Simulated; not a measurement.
# Where Br sits on Fe(100)

Br atoms on one face of a Fe(100) slab of five planes, one for every four atoms of the outermost plane. The atoms were relaxed with PBE. Deeper planes are drawn paler.

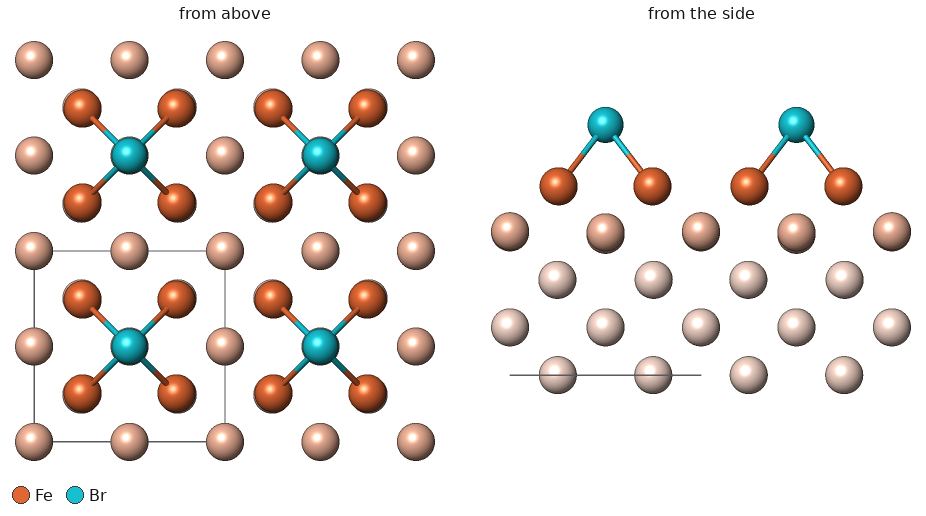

Each Br sits in a hollow between four atoms, 1.85 Å above the outermost plane of Fe, with Br–Fe distances of 2.72 Å. Whether another site would be lower in energy isn't told by this run.

The run (relaxation of atoms and DOS, PBE, spin-polarised, Fe20Br, 21 atoms, k-mesh 5×5×1, cutoff 420 eV) took 5.1 min on 4 threads of Intel Xeon 6975P-C (Granite Rapids), shared host.
